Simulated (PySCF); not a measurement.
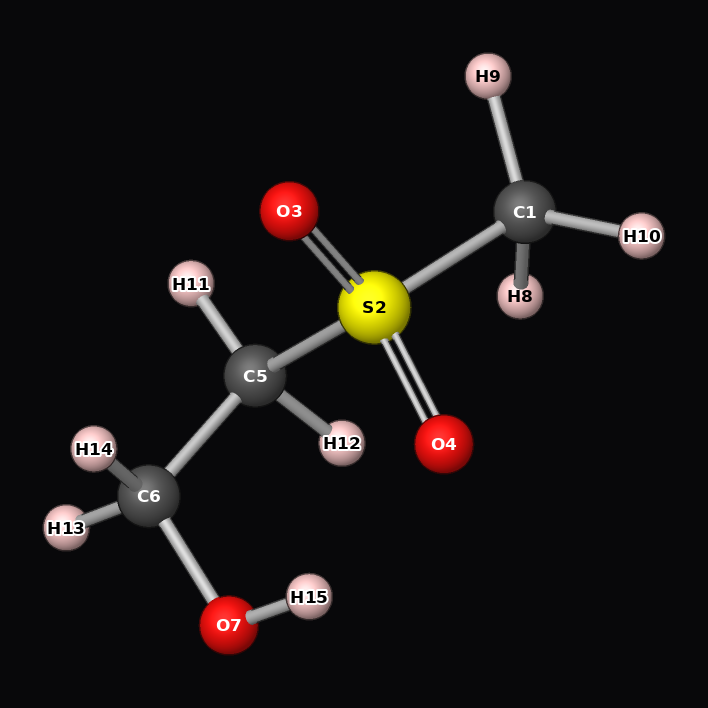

The questions are on ESP-fitted charges. Geometry: a distorted geometry made from a computed GFN2-xTB structure, not a minimum. Properties computed with PBE0/pcSseg-1, gas phase (PySCF 2.14.0).

Question: Which atom carries the highest charge (most positive or least negative)?

Answer: S2 (1.17 e).

Question: And the lowest?

Answer: C1 (−0.69 e).

List the ESP-fitted charges.

```tsv
atom	value (e)
C1	−0.69
S2	1.17
O3	−0.54
O4	−0.59
C5	−0.49
C6	0.12
O7	−0.63
H8	0.16
H9	0.23
H10	0.26
H11	0.17
H12	0.19
H13	0.13
H14	0.05
H15	0.44
```

Time and hardware: the PBE0/pcSseg-1 NMR shielding run behind this (15 atoms in its input) took 21 s (wall time) on one thread (processor not recorded).
